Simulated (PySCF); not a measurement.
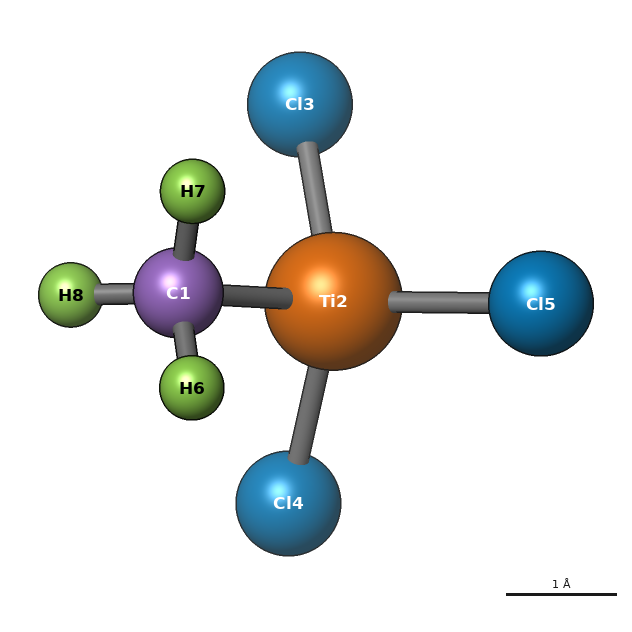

Orthographic view with a scale bar. The species is neutral and a spin singlet. The computed structure is the end point of a PBE0-D3(BJ)/def2-TZVP optimisation. No frequency run is at hand to confirm it as a minimum.

Give an XYZ file in the frame of the picture: x to the right, y up, z towards the viewer, origin at the mean of the atomic positions.

```xyz
8
CH3Cl3Ti
C   -0.77   0.04   0.78
Ti   0.65  -0.04  -0.66
Cl   0.35   1.76  -1.85
Cl   0.24  -1.88  -1.74
Cl   2.55  -0.06   0.41
H   -0.64  -0.83   1.43
H   -0.63   0.97   1.34
H   -1.75   0.02   0.30
```

Time and hardware: the PBE0-D3(BJ)/def2-TZVP geometry optimisation behind this took 3.7 min of wall time on one thread of Intel Xeon Platinum 8175M. Shared host.
